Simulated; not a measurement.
# C$_{3}$H$_{9}$NOSi: nudged elastic band

- system: C$_{3}$H$_{9}$NOSi
- method: RKS B3LYP/6-31G*

One setting was made poor on purpose. It belongs to a series of runs on one base structure; here: band between the two ends. Figures and captions count atoms from 1; the log counts them from 0 in places.

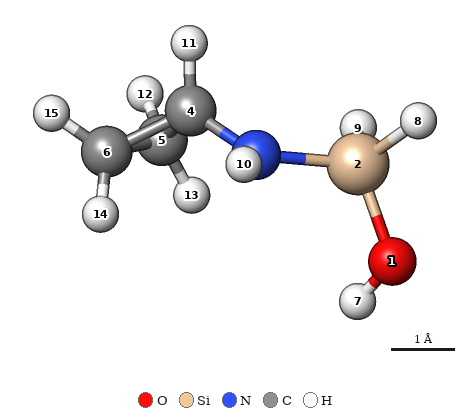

The structure as given in the input (ball-and-stick view, seen at a tilt; atoms are numbered from 1 in the order of the input).

### Summary

```csv
quantity,value
outcome,converged
"highest image above the start",2.342 eV
"highest image above the end",0.089 eV
hardware,"2 threads of Arm Neoverse V2, 24 GiB of memory available, shared host"
wall time,3.3 min (CPU time 6.5 min)
peak memory,0.27 GiB
```

### Remarks

A deliberately poor setting: few images. Whether the highest image is a saddle point, and of what order, was not checked.

### Input file
```yaml
crystal:
  periodic: [false, false, false]
  atoms:
    - { symbol: O, position_ang: [-0.864028, 2.533468, 1.491962] }
    - { symbol: Si, position_ang: [-1.406717, 1.032463, 1.006147] }
    - { symbol: "N", position_ang: [-0.132925, -0.13754, 0.913972] }
    - { symbol: C, position_ang: [0.122955, -1.027766, -0.190117] }
    - { symbol: C, position_ang: [0.529023, -0.452602, -1.523834] }
    - { symbol: C, position_ang: [1.541832, -1.191027, -0.682662] }
    - { symbol: H, position_ang: [-0.120744, 2.885481, 0.98132] }
    - { symbol: H, position_ang: [-2.422411, 0.721808, 2.043913] }
    - { symbol: H, position_ang: [-2.010476, 1.044926, -0.352685] }
    - { symbol: H, position_ang: [0.286789, -0.455705, 1.782194] }
    - { symbol: H, position_ang: [-0.493995, -1.927771, -0.236376] }
    - { symbol: H, position_ang: [0.149786, -0.927012, -2.4246] }
    - { symbol: H, position_ang: [0.626822, 0.62687, -1.592142] }
    - { symbol: H, position_ang: [2.305645, -0.598357, -0.187092] }
    - { symbol: H, position_ang: [1.866644, -2.178036, -1.000798] }
basis:
  gaussian: { orbitals: "6-31G*" }
hamiltonian:
  xc: b3lyp
neb:
  order_check: false
  images: 2
  f_tol: 0.05
  max_iterations: 60
  climbing: true
  final_atoms:
    - { symbol: O, position_ang: [-0.78622624, 2.31475193, 0.92451871] }
    - { symbol: Si, position_ang: [-1.9918504, 0.33653395, 1.17901321] }
    - { symbol: "N", position_ang: [-0.49405846, -0.57356729, 0.95051134] }
    - { symbol: C, position_ang: [0.08829477, -1.15001603, -0.2399045] }
    - { symbol: C, position_ang: [0.44111303, -0.26226105, -1.40000751] }
    - { symbol: C, position_ang: [1.54091407, -0.88356245, -0.56874901] }
    - { symbol: H, position_ang: [0.05233791, 1.82408229, 1.01344745] }
    - { symbol: H, position_ang: [-0.8968234, 2.78779553, 1.76640778] }
    - { symbol: H, position_ang: [-2.32897658, 0.45895898, -0.30112066] }
    - { symbol: H, position_ang: [-0.11566241, -1.0001968, 1.79251179] }
    - { symbol: H, position_ang: [-0.27742469, -2.14484466, -0.4997402] }
    - { symbol: H, position_ang: [0.27065732, -0.64037434, -2.4039373] }
    - { symbol: H, position_ang: [0.25076962, 0.80131274, -1.29199641] }
    - { symbol: H, position_ang: [2.09072279, -0.23336997, 0.10726556] }
    - { symbol: H, position_ang: [2.13441268, -1.68604283, -0.99901825] }
  initial_path:
    images:
      - { positions_ang: [[-0.864028, 2.533468, 1.491962], [-1.406717, 1.032463, 1.006147], [-0.132925, -0.13754, 0.913972], [0.122955, -1.027766, -0.190117], [0.529023, -0.452602, -1.523834], [1.541832, -1.191027, -0.682662], [-0.120744, 2.885481, 0.98132], [-2.422411, 0.721808, 2.043913], [-2.010476, 1.044926, -0.352685], [0.286789, -0.455705, 1.782194], [-0.493995, -1.927771, -0.236376], [0.149786, -0.927012, -2.4246], [0.626822, 0.62687, -1.592142], [2.305645, -0.598357, -0.187092], [1.866644, -2.178036, -1.000798]] }
      - { positions_ang: [[-1.0582868, 2.26842227, 1.75482555], [-1.52957538, 0.94380093, 0.935499], [-0.12897818, 0.0402177, 0.74283362], [0.19034911, -0.97039016, -0.24962629], [0.59015493, -0.57775275, -1.6340097], [1.56044766, -1.21433649, -0.68443935], [-0.32878464, 2.76768822, 1.36384433], [-2.10937665, 1.01938638, 2.07297227], [-2.06749966, 1.28506116, -0.35263776], [0.25342733, -0.24957492, 1.67299337], [-0.49859953, -1.86359604, -0.17537806], [0.23385148, -1.14098526, -2.45088857], [0.68614763, 0.4955893, -1.83662373], [2.32405588, -0.60029495, -0.2466825], [1.86086683, -2.25403538, -0.88348019]] }
      - { positions_ang: [[-1.03235288, 2.19551691, 1.56567778], [-1.72461985, 0.71182458, 0.99312107], [-0.249356, -0.10512473, 0.75501341], [0.17879569, -1.01114017, -0.26622213], [0.5608516, -0.51430577, -1.5927342], [1.56014168, -1.1118483, -0.64646835], [-0.27109068, 2.41388864, 1.37455348], [-1.60084745, 1.70804889, 1.98047053], [-2.17366652, 1.08973882, -0.33544964], [0.11927686, -0.43107219, 1.67643263], [-0.42640942, -1.93595393, -0.26316612], [0.27414192, -1.04543937, -2.44400101], [0.56079683, 0.55373687, -1.7365752], [2.25241514, -0.47863261, -0.14856331], [1.95012306, -2.09003765, -0.88288694]] }
      - { positions_ang: [[-0.78622624, 2.31475193, 0.92451871], [-1.9918504, 0.33653395, 1.17901321], [-0.49405846, -0.57356729, 0.95051134], [0.08829477, -1.15001603, -0.2399045], [0.44111303, -0.26226105, -1.40000751], [1.54091407, -0.88356245, -0.56874901], [0.05233791, 1.82408229, 1.01344745], [-0.8968234, 2.78779553, 1.76640778], [-2.32897658, 0.45895898, -0.30112066], [-0.11566241, -1.0001968, 1.79251179], [-0.27742469, -2.14484466, -0.4997402], [0.27065732, -0.64037434, -2.4039373], [0.25076962, 0.80131274, -1.29199641], [2.09072279, -0.23336997, 0.10726556], [2.13441268, -1.68604283, -0.99901825]] }
```

Launch command:
```bash
dft run input.yaml --threads 2 --pin off --max-ram 3072MiB --backend cpu --events-out ev --progress --plain --runs-dir out
```

### Output
```
Engine: dft, aarch64-unknown-linux-gnu
Functional definition: B3LYP
  parameter a0 = 0.2
  parameter ax = 0.72
  parameter ac = 0.81
  exchange = (1 - a0 - ax)*slater_x + ax*b88_x + a0*exact_x
  correlation = (1 - ac)*vwn_rpa_c + ac*lyp_c
1277 factors; integrals over basis functions are off by at most 5.1e-4 eV
mean field evaluation 1: about -14661.5878 eV, gradient 7.5e1 eV
mean field evaluation 2: about -14648.0510 eV, gradient 1.1e2 eV
mean field evaluation 4: about -14672.9160 eV, gradient 4.5e0 eV
mean field evaluation 8: about -14672.9823 eV, gradient 8.9e-2 eV
mean field evaluation 16: about -14672.9823 eV, gradient 1.6e-5 eV
mean field -14672.98233818 eV, -539.2221552233 hartree, gradient 1.6e-5 eV, S^2 0.000000; 0 other end points of the search recorded, 0 dependent functions left out
the calculation of the forces begins
reference -14672.98258975 eV, -539.2221644687 hartree; 28, 28 occupied and 84, 84 virtual orbitals, 1277 factors
1277 factors; integrals over basis functions are off by at most 8.0e-4 eV
mean field evaluation 32: about -14670.7292 eV, gradient 3.5e-5 eV
mean field -14670.72917633 eV, -539.1393530527 hartree, gradient 3.5e-5 eV, S^2 0.000000; 0 other end points of the search recorded, 0 dependent functions left out
[... from here on the field's lines of each further geometry are left out, up to the last ...]
NEB iter   1: max|band force component| = 1.425e1 eV/Å  barrier→ = 7.4306 eV  barrier← = 5.1775 eV  Δτ_max = 0.2000 Å  (108 SCF iters)
NEB iter   2: max|band force component| = 5.994e0 eV/Å  barrier→ = 4.8513 eV  barrier← = 2.5982 eV  Δτ_max = 0.2000 Å  (58 SCF iters)
NEB iter   3: max|band force component| = 2.546e0 eV/Å  barrier→ = 3.5653 eV  barrier← = 1.3122 eV  Δτ_max = 0.1998 Å  (58 SCF iters)
NEB iter   4: max|band force component| = 1.465e0 eV/Å  barrier→ = 2.8167 eV  barrier← = 0.5635 eV  Δτ_max = 0.2000 Å  (57 SCF iters)
NEB iter   5: max|band force component| = 1.109e0 eV/Å  barrier→ = 2.5200 eV  barrier← = 0.2668 eV  Δτ_max = 0.1947 Å  (57 SCF iters)
NEB iter   6: max|band force component| = 1.285e0 eV/Å  barrier→ = 2.5230 eV  barrier← = 0.2698 eV  Δτ_max = 0.0990 Å  (58 SCF iters)
NEB iter   7: max|band force component| = 4.304e-1 eV/Å  barrier→ = 2.3970 eV  barrier← = 0.1439 eV  CI = image 2  Δτ_max = 0.1889 Å  (58 SCF iters)
NEB iter   8: max|band force component| = 1.556e0 eV/Å  barrier→ = 2.4896 eV  barrier← = 0.2364 eV  CI = image 2  Δτ_max = 0.0990 Å  (57 SCF iters)
NEB iter   9: max|band force component| = 1.573e0 eV/Å  barrier→ = 2.6096 eV  barrier← = 0.3564 eV  CI = image 2  Δτ_max = 0.2000 Å  (57 SCF iters)
NEB iter  10: max|band force component| = 1.652e0 eV/Å  barrier→ = 2.7803 eV  barrier← = 0.5271 eV  CI = image 2  Δτ_max = 0.1993 Å  (56 SCF iters)
NEB iter  11: max|band force component| = 1.405e0 eV/Å  barrier→ = 2.8787 eV  barrier← = 0.6255 eV  CI = image 2  Δτ_max = 0.1982 Å  (57 SCF iters)
NEB iter  12: max|band force component| = 1.516e0 eV/Å  barrier→ = 3.0049 eV  barrier← = 0.7518 eV  CI = image 2  Δτ_max = 0.1947 Å  (57 SCF iters)
NEB iter  13: max|band force component| = 1.350e0 eV/Å  barrier→ = 3.0589 eV  barrier← = 0.8058 eV  CI = image 2  Δτ_max = 0.1977 Å  (57 SCF iters)
NEB iter  14: max|band force component| = 1.050e0 eV/Å  barrier→ = 2.8489 eV  barrier← = 0.5957 eV  CI = image 2  Δτ_max = 0.2000 Å  (55 SCF iters)
NEB iter  15: max|band force component| = 7.948e-1 eV/Å  barrier→ = 2.6635 eV  barrier← = 0.4104 eV  CI = image 2  Δτ_max = 0.1981 Å  (54 SCF iters)
NEB iter  16: max|band force component| = 6.204e-1 eV/Å  barrier→ = 2.5528 eV  barrier← = 0.2996 eV  CI = image 2  Δτ_max = 0.2000 Å  (55 SCF iters)
NEB iter  17: max|band force component| = 4.589e-1 eV/Å  barrier→ = 2.4657 eV  barrier← = 0.2125 eV  CI = image 2  Δτ_max = 0.1975 Å  (54 SCF iters)
NEB iter  18: max|band force component| = 3.622e-1 eV/Å  barrier→ = 2.4300 eV  barrier← = 0.1769 eV  CI = image 2  Δτ_max = 0.1960 Å  (57 SCF iters)
NEB iter  19: max|band force component| = 3.820e-1 eV/Å  barrier→ = 2.4014 eV  barrier← = 0.1483 eV  CI = image 2  Δτ_max = 0.2000 Å  (56 SCF iters)
NEB iter  20: max|band force component| = 2.822e-1 eV/Å  barrier→ = 2.3815 eV  barrier← = 0.1283 eV  CI = image 2  Δτ_max = 0.1652 Å  (56 SCF iters)
NEB iter  21: max|band force component| = 7.890e-1 eV/Å  barrier→ = 2.3733 eV  barrier← = 0.1201 eV  CI = image 2  Δτ_max = 0.0818 Å  (56 SCF iters)
NEB iter  22: max|band force component| = 2.641e-1 eV/Å  barrier→ = 2.3563 eV  barrier← = 0.1031 eV  CI = image 2  Δτ_max = 0.1391 Å  (57 SCF iters)
NEB iter  23: max|band force component| = 2.403e-1 eV/Å  barrier→ = 2.3493 eV  barrier← = 0.0962 eV  CI = image 2  Δτ_max = 0.1605 Å  (56 SCF iters)
NEB iter  24: max|band force component| = 2.146e-1 eV/Å  barrier→ = 2.3482 eV  barrier← = 0.0950 eV  CI = image 2  Δτ_max = 0.0406 Å  (58 SCF iters)
NEB iter  25: max|band force component| = 9.006e-2 eV/Å  barrier→ = 2.3434 eV  barrier← = 0.0903 eV  CI = image 2  Δτ_max = 0.1611 Å  (58 SCF iters)
NEB iter  26: max|band force component| = 2.793e-1 eV/Å  barrier→ = 2.3420 eV  barrier← = 0.0889 eV  CI = image 2  Δτ_max = 0.0822 Å  (57 SCF iters)
NEB iter  27: max|band force component| = 9.204e-2 eV/Å  barrier→ = 2.3433 eV  barrier← = 0.0902 eV  CI = image 2  Δτ_max = 0.0278 Å  (57 SCF iters)
NEB iter  28: max|band force component| = 1.661e-2 eV/Å  barrier→ = 2.3430 eV  barrier← = 0.0898 eV  CI = image 2  Δτ_max = 0.0468 Å  (53 SCF iters)
NEB iter  29: max|band force component| = 7.883e-2 eV/Å  barrier→ = 2.3429 eV  barrier← = 0.0898 eV  CI = image 2  Δτ_max = 0.0233 Å  (30 SCF iters)
NEB iter  30: max|band force component| = 6.523e-2 eV/Å  barrier→ = 2.3425 eV  barrier← = 0.0894 eV  CI = image 2  Δτ_max = 0.0232 Å  (58 SCF iters)
NEB iter  31: max|band force component| = 5.083e-2 eV/Å  barrier→ = 2.3423 eV  barrier← = 0.0891 eV  CI = image 2  Δτ_max = 0.0232 Å  (59 SCF iters)
the calculation of the forces begins
reference -14672.84641949 eV, -539.2171603038 hartree; 28, 28 occupied and 84, 84 virtual orbitals, 1277 factors
1277 factors; integrals over basis functions are off by at most 7.0e-4 eV
mean field evaluation 512: about -14670.6228 eV, gradient 9.6e-2 eV
mean field -14670.64032160 eV, -539.1360877017 hartree, gradient 1.3e-5 eV, S^2 0.000000; 1 other end points of the search recorded, 0 dependent functions left out
the calculation of the forces begins
reference -14670.64057418 eV, -539.1360969838 hartree; 28, 28 occupied and 84, 84 virtual orbitals, 1277 factors
NEB iter  32: max|band force component| = 3.076e-2 eV/Å  barrier→ = 2.3420 eV  barrier← = 0.0889 eV  CI = image 2  Δτ_max = 0.0000 Å  (114 SCF iters)
```

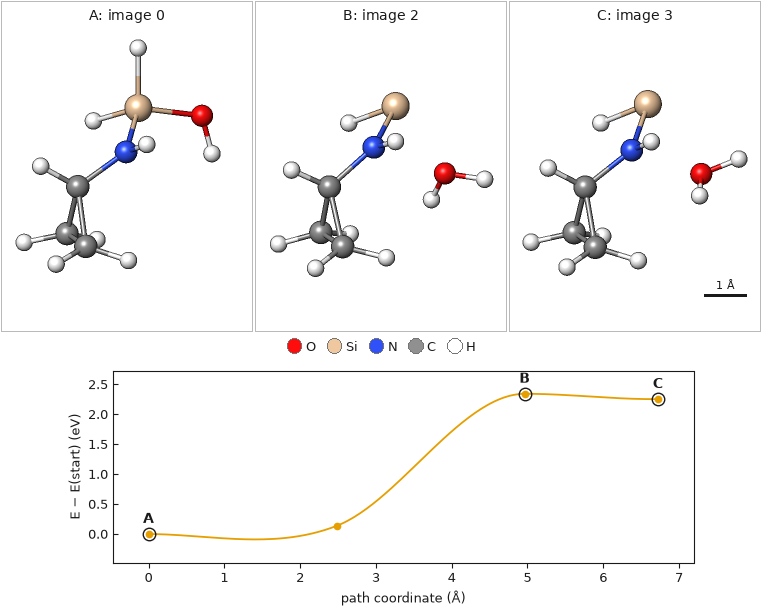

Images of the last band (counted from 0; ball-and-stick, seen at a tilt) above the energy along the path; the line is a cubic interpolation that uses the forces. The highest image is number 2, 2.342 eV above the start and 0.089 eV above the end (the climbing image); the end lies 2.253 eV above the start. The path is 6.72 Å long. The band converged in 32 iterations.

```
Total energy: -14670.64057418 eV, -539.1360969838 hartree
Atom 0 at    -0.845070     2.343886     1.135196 Å, force     0.014515     0.030321     0.004309 eV/Å
Atom 1 at    -1.901704     0.161475     1.277376 Å, force    -0.000061     0.002172    -0.001022 eV/Å
Atom 2 at    -0.570400    -0.899404     0.897612 Å, force     0.006402    -0.000703    -0.002698 eV/Å
Atom 3 at     0.080085    -1.274078    -0.334448 Å, force    -0.004015    -0.002118     0.008603 eV/Å
Atom 4 at     0.518881    -0.214699    -1.305925 Å, force     0.009327     0.000929     0.002915 eV/Å
Atom 5 at     1.554298    -0.991525    -0.524677 Å, force    -0.014388     0.003354    -0.002911 eV/Å
Atom 6 at    -0.673056     2.918915     0.373846 Å, force    -0.008738    -0.016379    -0.001664 eV/Å
Atom 7 at    -0.460683     2.776276     1.912016 Å, force    -0.008866    -0.016566    -0.004262 eV/Å
Atom 8 at    -2.239408     0.522075    -0.170727 Å, force    -0.000559    -0.000404    -0.000342 eV/Å
Atom 9 at    -0.180894    -1.398254     1.693182 Å, force     0.004017     0.000836    -0.001262 eV/Å
Atom 10 at    -0.280835    -2.204318    -0.776809 Å, force    -0.001164     0.001067    -0.003517 eV/Å
Atom 11 at     0.405517    -0.410184    -2.368688 Å, force     0.001862    -0.000613     0.001728 eV/Å
Atom 12 at     0.345100     0.816307    -1.016269 Å, force    -0.000104     0.000557     0.000681 eV/Å
Atom 13 at     2.063630    -0.469359     0.281020 Å, force     0.001526    -0.002603     0.000027 eV/Å
Atom 14 at     2.162740    -1.727913    -1.043503 Å, force     0.000245     0.000150    -0.000585 eV/Å
Dipole moment:     0.598895     0.503229    -0.102035 e Å
this run last wrote the band of iteration 32 to [file]; this run last wrote the band within `neb.f_tol` of iteration 28 to [file]
```

### The last band as extended XYZ (Å, eV, eV/Å)
```
15
Properties=species:S:1:pos:R:3:forces:R:3 image=0 energy=-14672.98234
O    -0.8640    2.5335    1.4920   -0.0010  -0.0068  -0.0006
Si   -1.4067    1.0325    1.0061    0.0169   0.0037  -0.0057
N    -0.1329   -0.1375    0.9140   -0.0184   0.0069  -0.0025
C     0.1230   -1.0278   -0.1901    0.0059  -0.0047   0.0074
C     0.5290   -0.4526   -1.5238    0.0013   0.0048   0.0047
C     1.5418   -1.1910   -0.6827    0.0023  -0.0035  -0.0030
H    -0.1207    2.8855    0.9813   -0.0071  -0.0070   0.0027
H    -2.4224    0.7218    2.0439    0.0079   0.0028  -0.0054
H    -2.0105    1.0449   -0.3527   -0.0056   0.0012   0.0040
H     0.2868   -0.4557    1.7822    0.0002  -0.0005  -0.0038
H    -0.4940   -1.9278   -0.2364    0.0002   0.0028   0.0001
H     0.1498   -0.9270   -2.4246   -0.0026   0.0007   0.0047
H     0.6268    0.6269   -1.5921    0.0010  -0.0035  -0.0021
H     2.3056   -0.5984   -0.1871   -0.0014  -0.0004   0.0009
H     1.8666   -2.1780   -1.0008    0.0005   0.0034  -0.0015
15
Properties=species:S:1:pos:R:3:forces:R:3 image=1 energy=-14672.84617
O    -0.7395    2.2841    0.2075    0.0189  -0.0345  -0.3151
Si   -1.3753    0.9320    0.9625    0.1848   0.2508  -0.0818
N    -0.4743   -0.5440    0.8999    0.0622   0.1323   0.0124
C     0.0586   -1.1476   -0.2976    0.0139   0.0307   0.0156
C     0.6180   -0.2328   -1.3617    0.0212  -0.0117  -0.0209
C     1.5522   -1.0735   -0.5266    0.0058  -0.0027  -0.0130
H    -0.1656    2.8388    0.7481    0.1294  -0.0298   0.0997
H    -1.4200    1.3630    2.3892   -0.3466  -0.4688   0.1439
H    -2.6447    0.7591    0.2229   -0.1530   0.0406   0.1617
H    -0.2091   -1.0239    1.7527    0.0366   0.1353   0.0383
H    -0.4418   -2.0517   -0.6519   -0.0316   0.0411   0.0698
H     0.4639   -0.5041   -2.4017   -0.0053  -0.0470  -0.0141
H     0.5707    0.8320   -1.1630    0.0500   0.0014  -0.0628
H     2.1276   -0.5694    0.2452    0.0355   0.0017  -0.0353
H     2.0574   -1.9128   -0.9963   -0.0219  -0.0394   0.0017
15
Properties=species:S:1:pos:R:3:forces:R:3 image=2 energy=-14670.64032
O    -0.8451    2.3439    1.1352    0.0145   0.0303   0.0043
Si   -1.9017    0.1615    1.2774   -0.0001   0.0022  -0.0010
N    -0.5704   -0.8994    0.8976    0.0064  -0.0007  -0.0027
C     0.0801   -1.2741   -0.3344   -0.0040  -0.0021   0.0086
C     0.5189   -0.2147   -1.3059    0.0093   0.0009   0.0029
C     1.5543   -0.9915   -0.5247   -0.0144   0.0034  -0.0029
H    -0.6731    2.9189    0.3738   -0.0087  -0.0164  -0.0017
H    -0.4607    2.7763    1.9120   -0.0089  -0.0166  -0.0043
H    -2.2394    0.5221   -0.1707   -0.0006  -0.0004  -0.0003
H    -0.1809   -1.3983    1.6932    0.0040   0.0008  -0.0013
H    -0.2808   -2.2043   -0.7768   -0.0012   0.0011  -0.0035
H     0.4055   -0.4102   -2.3687    0.0019  -0.0006   0.0017
H     0.3451    0.8163   -1.0163   -0.0001   0.0006   0.0007
H     2.0636   -0.4694    0.2810    0.0015  -0.0026   0.0000
H     2.1627   -1.7279   -1.0435    0.0002   0.0001  -0.0006
15
Properties=species:S:1:pos:R:3:forces:R:3 image=3 energy=-14670.72918
O    -0.7862    2.3148    0.9245    0.0117  -0.0025   0.0089
Si   -1.9918    0.3365    1.1790    0.0030   0.0001  -0.0028
N    -0.4941   -0.5736    0.9505   -0.0098   0.0040   0.0078
C     0.0883   -1.1500   -0.2399    0.0071  -0.0001  -0.0051
C     0.4411   -0.2623   -1.4000   -0.0038  -0.0011   0.0008
C     1.5409   -0.8836   -0.5687   -0.0011   0.0041  -0.0016
H     0.0523    1.8241    1.0134   -0.0126   0.0094  -0.0005
H    -0.8968    2.7878    1.7664    0.0042  -0.0043  -0.0070
H    -2.3290    0.4590   -0.3011   -0.0025  -0.0025  -0.0010
H    -0.1157   -1.0002    1.7925   -0.0016  -0.0032  -0.0013
H    -0.2774   -2.1448   -0.4997    0.0003  -0.0041   0.0035
H     0.2707   -0.6404   -2.4039   -0.0001  -0.0021  -0.0019
H     0.2508    0.8013   -1.2920    0.0032   0.0028   0.0017
H     2.0907   -0.2334    0.1073    0.0005   0.0013   0.0019
H     2.1344   -1.6860   -0.9990    0.0015  -0.0018  -0.0034
```
